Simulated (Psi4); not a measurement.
## Run report: Cl2, energy and gradient calculation (part 1 of 2)

The run: energy and gradient calculation of Cl2. Method and program: CC2/aug-cc-pVDZ-DK, RHF (Psi4 1.11).

Some settings of this run were made unusual or wrong on purpose. The geometry comes from this level: GFN2-xTB.

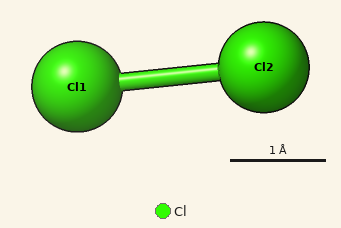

**Figure 1.** The input geometry (ball-and-stick view, seen at a tilt; atoms are numbered from 1 in the order of the input). Bond lengths as drawn: Cl–Cl 2.02 Å.

## The input (input.dat)
```
memory 1600 MB

molecule m {
  0 1
  Cl     0.859850    -0.286310     0.440860
  Cl    -0.859850     0.286310    -0.440860
  units angstrom
}

set globals {
  basis aug-cc-pVDZ-DK
  scf_type pk
  diis false
  scf_initial_accelerator none
  guess core
  maxiter 75
}

gradient('cc2')
print_variables()
```

Launch command:
```bash
psi4 input.dat output.dat -n 1
```

## Output
```
Psi4 1.11 release

gradient() will perform analytic gradient computation.

   => Loading Basis Set <=

    Name: AUG-CC-PVDZ-DK
    Role: ORBITAL
    Keyword: BASIS

         ---------------------------------------------------------
                                   SCF
                              RHF Reference
                        1 Threads,   1525 MiB Core
         ---------------------------------------------------------

  ==> Geometry <==

    Molecular point group: d2h
    Full point group: D_inf_h

    Geometry (in Angstrom), charge = 0, multiplicity = 1:

       Center              X                  Y                   Z               Mass
    ------------   -----------------  -----------------  -----------------  -----------------
         CL           1.007806022109     0.000000000000     0.000000000000    34.968852682000
         CL          -1.007806022109    -0.000000000000     0.000000000000    34.968852682000

  Running in d2h symmetry.

  Rotational constants: A = ************  B =      0.23732  C =      0.23732 [cm^-1]
  Rotational constants: A = ************  B =   7114.62349  C =   7114.62349 [MHz]
  Nuclear repulsion =   75.873834115185900

  Charge       = 0
  Multiplicity = 1
  Electrons    = 34
  Nalpha       = 17
  Nbeta        = 17

  ==> Algorithm <==

  SCF Algorithm Type is PK.
  DIIS disabled.
  MOM disabled.
  Fractional occupation disabled.
  Guess Type is CORE.
  Energy threshold   = 1.00e-10
  Density threshold  = 1.00e-10
  Integral threshold = 1.00e-12

  ==> Primary Basis <==

  Basis Set: AUG-CC-PVDZ-DK
    Blend: AUG-CC-PVDZ-DK
    Number of shells: 22
    Number of basis functions: 54
    Number of Cartesian functions: 58
    Spherical Harmonics?: true
    Max angular momentum: 2

  ==> Integral Setup <==

  Using in-core PK algorithm.
   Calculation information:
      Number of atoms:                   2
      Number of AO shells:              22
      Number of primitives:            106
      Number of atomic orbitals:        58
      Number of basis functions:        54

      Integral cutoff                 1.00e-12
      Number of threads:                 1

  Performing in-core PK
  Using 2206710 doubles for integral storage.
  We computed 32126 shell quartets total.
  Whereas there are 32131 unique shell quartets.

  ==> DiskJK: Disk-Based J/K Matrices <==

    J tasked:                  Yes
    K tasked:                  Yes
    wK tasked:                  No
    Memory [MiB]:             1144
    Schwarz Cutoff:          1E-12

  Minimum eigenvalue in the overlap matrix is 5.9384038983E-03.
  Reciprocal condition number of the overlap matrix is 1.6129767278E-03.
    Using symmetric orthogonalization.

  ==> Pre-Iterations <==

  SCF Guess: Core (One-Electron) Hamiltonian.

   -------------------------------------------------------
    Irrep   Nso     Nmo     Nalpha   Nbeta   Ndocc  Nsocc
   -------------------------------------------------------
     Ag        13      13       5       5       5       0
     B1g        6       6       2       2       2       0
     B2g        6       6       2       2       2       0
     B3g        2       2       0       0       0       0
     Au         2       2       0       0       0       0
     B1u        6       6       2       2       2       0
     B2u        6       6       2       2       2       0
     B3u       13      13       4       4       4       0
   -------------------------------------------------------
    Total      54      54      17      17      17       0
   -------------------------------------------------------

  ==> Iterations <==

                        Total Energy        Delta E     RMS |[F,P]|

    Occupation by irrep:
             Ag   B1g   B2g   B3g    Au   B1u   B2u   B3u
    DOCC [     5,    1,    2,    0,    0,    2,    2,    5 ]
    NA   [     5,    1,    2,    0,    0,    2,    2,    5 ]
    NB   [     5,    1,    2,    0,    0,    2,    2,    5 ]

   @RHF iter   1:  -909.31952096398368   -9.09320e+02   1.63845e-01
    Occupation by irrep:
             Ag   B1g   B2g   B3g    Au   B1u   B2u   B3u
    DOCC [     5,    2,    2,    0,    0,    2,    2,    4 ]
    NA   [     5,    2,    2,    0,    0,    2,    2,    4 ]
    NB   [     5,    2,    2,    0,    0,    2,    2,    4 ]

   @RHF iter   2:  -910.01331940203795   -6.93798e-01   1.21149e-01
   @RHF iter   3:  -916.11964772529120   -6.10633e+00   8.60790e-02
   @RHF iter   4:  -917.74870012341034   -1.62905e+00   4.18691e-02
   @RHF iter   5:  -918.15988798586261   -4.11188e-01   1.88532e-02
   @RHF iter   6:  -918.23479507363538   -7.49071e-02   7.24925e-03
   @RHF iter   7:  -918.24649384768441   -1.16988e-02   2.85962e-03
   @RHF iter   8:  -918.24825534633806   -1.76150e-03   1.09614e-03
   @RHF iter   9:  -918.24851764132529   -2.62295e-04   4.24148e-04
   @RHF iter  10:  -918.24855658871684   -3.89474e-05   1.63405e-04
   @RHF iter  11:  -918.24856237111135   -5.78239e-06   6.30040e-05
   @RHF iter  12:  -918.24856322985522   -8.58744e-07   2.43123e-05
   @RHF iter  13:  -918.24856335744403   -1.27589e-07   9.36944e-06
   @RHF iter  14:  -918.24856337640745   -1.89634e-08   3.61660e-06
   @RHF iter  15:  -918.24856337922688   -2.81943e-09   1.39401e-06
   @RHF iter  16:  -918.24856337964627   -4.19391e-10   5.38032e-07
   @RHF iter  17:  -918.24856337970891   -6.26414e-11   2.07444e-07
   @RHF iter  18:  -918.24856337971823   -9.32232e-12   8.00495e-08
   @RHF iter  19:  -918.24856337971926   -1.02318e-12   3.08723e-08
   @RHF iter  20:  -918.24856337971949   -2.27374e-13   1.19109e-08
   @RHF iter  21:  -918.24856337971914    3.41061e-13   4.59463e-09
   @RHF iter  22:  -918.24856337971903    1.13687e-13   1.77237e-09
   @RHF iter  23:  -918.24856337971971   -6.82121e-13   6.83811e-10
   @RHF iter  24:  -918.24856337971937    3.41061e-13   2.63745e-10
   @RHF iter  25:  -918.24856337971971   -3.41061e-13   1.01769e-10
   @RHF iter  26:  -918.24856337971949    2.27374e-13   3.92491e-11
  Energy and wave function converged.

  ==> Post-Iterations <==

    Orbital Energies [Eh]
    ---------------------

    Doubly Occupied:

       1B3u -104.640325     1Ag  -104.640264     2B3u  -10.598107
       2Ag   -10.598023     3Ag    -8.076625     3B3u   -8.076414
       1B2u   -8.071591     1B1u   -8.071591     1B1g   -8.071581
       1B2g   -8.071581     4Ag    -1.216573     4B3u   -1.020970
       5Ag    -0.596302     2B2u   -0.568549     2B1u   -0.568549
       2B1g   -0.449312     2B2g   -0.449312

    Virtual:

       5B3u    0.013311     6B3u    0.117568     6Ag     0.123204
       3B2u    0.132999     3B1u    0.132999     7Ag     0.158067
       3B1g    0.162091     3B2g    0.162091     7B3u    0.296645
       8Ag     0.395566     1B3g    0.395566     4B1u    0.398982
       4B2u    0.398982     9Ag     0.523539     1Au     0.531885
       8B3u    0.531885     4B1g    0.682555     4B2g    0.682555
       9B3u    0.700876     5B2u    0.871755     5B1u    0.871755
      10B3u    0.971686     5B2g    0.990212     5B1g    0.990212
      10Ag     1.041404    11Ag     1.171253    12Ag     1.337420
       2B3g    1.343380    13Ag     1.343380     6B2u    1.344449
       6B1u    1.344449     2Au     1.392368    11B3u    1.392368
       6B1g    1.451530     6B2g    1.451530    12B3u    1.559350
      13B3u    1.842921

    Final Occupation by Irrep:
             Ag   B1g   B2g   B3g    Au   B1u   B2u   B3u
    DOCC [     5,    2,    2,    0,    0,    2,    2,    4 ]
    NA   [     5,    2,    2,    0,    0,    2,    2,    4 ]
    NB   [     5,    2,    2,    0,    0,    2,    2,    4 ]

  @RHF Final Energy:  -918.24856337971949

   => Energetics <=

    Nuclear Repulsion Energy =             75.8738341151859004
    One-Electron Energy =               -1420.6734542301301190
    Two-Electron Energy =                 426.5510567352247335
    Total Energy =                       -918.2485633797194851

Computation Completed

Properties will be evaluated at   0.000000,   0.000000,   0.000000 [a0]

Properties computed using the SCF density matrix

 Multipole Moments:

 ------------------------------------------------------------------------------------
     Multipole            Electronic (a.u.)      Nuclear  (a.u.)        Total (a.u.)
 ------------------------------------------------------------------------------------

 L = 1.  Multiply by 2.5417464519 to convert [e a0] to [Debye]
 Dipole X            :          0.0000000            0.0000000            0.0000000
 Dipole Y            :          0.0000000            0.0000000            0.0000000
 Dipole Z            :          0.0000000            0.0000000            0.0000000
 Magnitude           :                                                    0.0000000

 ------------------------------------------------------------------------------------

	total time  =          2 seconds =       0.03 minutes
 MINTS: Wrapper to libmints.

   Calculation information:
      Number of threads:                 1
      Number of atoms:                   2
      Number of AO shells:              22
      Number of SO shells:              11
      Number of primitives:            106
      Number of atomic orbitals:        58
      Number of basis functions:        54

      Number of irreps:                  8
      Integral cutoff                 1.00e-12
      Number of functions per irrep: [  13    6    6    2    2    6    6   13 ]

 OEINTS: Overlap, kinetic, potential, dipole, and quadrupole integrals
         stored in file 35.

      Computing two-electron integrals...done
      Computed 147923 non-zero two-electron integrals.
        Stored in file 33.

	Wfn Parameters:
	--------------------
	Wavefunction         = CC2
	Number of irreps     = 8
	Number of MOs        = 54
	Number of active MOs = 54
	AO-Basis             = NONE
	Semicanonical        = false
	Reference            = RHF
	Print Level          = 1

	IRREP	# MOs	# FZDC	# DOCC	# SOCC	# VIRT	# FZVR
	-----	-----	------	------	------	------	------
	 Ag	   13	    0	    5	    0	    8	    0
	 B1g	   6	    0	    2	    0	    4	    0
	 B2g	   6	    0	    2	    0	    4	    0
	 B3g	   2	    0	    0	    0	    2	    0
	 Au	   2	    0	    0	    0	    2	    0
	 B1u	   6	    0	    2	    0	    4	    0
	 B2u	   6	    0	    2	    0	    4	    0
	 B3u	   13	    0	    4	    0	    9	    0
	Transforming integrals...
	IWL integrals will be deleted.
	(OO|OO)...
	Presorting SO-basis two-electron integrals.
	Sorting File: SO Ints (nn|nn) nbuckets = 1
	Constructing frozen core operators
	Starting first half-transformation.
	Sorting half-transformed integrals.
	First half integral transformation complete.
	Starting second half-transformation.
	Two-electron integral transformation complete.
	(OO|OV)...
	Starting second half-transformation.
	Two-electron integral transformation complete.
	(OO|VV)...
	Starting second half-transformation.
	Two-electron integral transformation complete.
	(OV|OO)...
	Starting first half-transformation.
	Sorting half-transformed integrals.
	First half integral transformation complete.
	Starting second half-transformation.
	Two-electron integral transformation complete.
	(OV|OV)...
	Starting second half-transformation.
	Two-electron integral transformation complete.
	(OV|VV)...
	Starting second half-transformation.
	Two-electron integral transformation complete.
	(VV|OO)...
	Starting first half-transformation.
	Sorting half-transformed integrals.
	First half integral transformation complete.
	Starting second half-transformation.
	Two-electron integral transformation complete.
	(VV|OV)...
	Starting second half-transformation.
	Two-electron integral transformation complete.
	(VV|VV)...
	Starting second half-transformation.
	Two-electron integral transformation complete.
	Frozen core energy     =      0.00000000000000

	Size of irrep 0 of <ab|cd> integrals:      0.047 (MW) /      0.377 (MB)
	Size of irrep 1 of <ab|cd> integrals:      0.028 (MW) /      0.226 (MB)
	Size of irrep 2 of <ab|cd> integrals:      0.028 (MW) /      0.226 (MB)
	Size of irrep 3 of <ab|cd> integrals:      0.017 (MW) /      0.139 (MB)
	Size of irrep 4 of <ab|cd> integrals:      0.017 (MW) /      0.139 (MB)
	Size of irrep 5 of <ab|cd> integrals:      0.028 (MW) /      0.226 (MB)
	Size of irrep 6 of <ab|cd> integrals:      0.028 (MW) /      0.226 (MB)
	Size of irrep 7 of <ab|cd> integrals:      0.047 (MW) /      0.373 (MB)
	Total:                                     0.241 (MW) /      1.932 (MB)

	Size of irrep 0 of <ia|bc> integrals:      0.023 (MW) /      0.187 (MB)
	Size of irrep 1 of <ia|bc> integrals:      0.013 (MW) /      0.105 (MB)
	Size of irrep 2 of <ia|bc> integrals:      0.013 (MW) /      0.105 (MB)
	Size of irrep 3 of <ia|bc> integrals:      0.007 (MW) /      0.053 (MB)
	Size of irrep 4 of <ia|bc> integrals:      0.007 (MW) /      0.053 (MB)
	Size of irrep 5 of <ia|bc> integrals:      0.013 (MW) /      0.105 (MB)
	Size of irrep 6 of <ia|bc> integrals:      0.013 (MW) /      0.105 (MB)
	Size of irrep 7 of <ia|bc> integrals:      0.024 (MW) /      0.188 (MB)
	Total:                                     0.113 (MW) /      0.901 (MB)
```

Cost: the Psi4 run behind this (2 atoms in its input) took 21 s of wall time on one thread of AMD EPYC 7B13 (Zen 3). The host was shared with other jobs, which can slow a run.
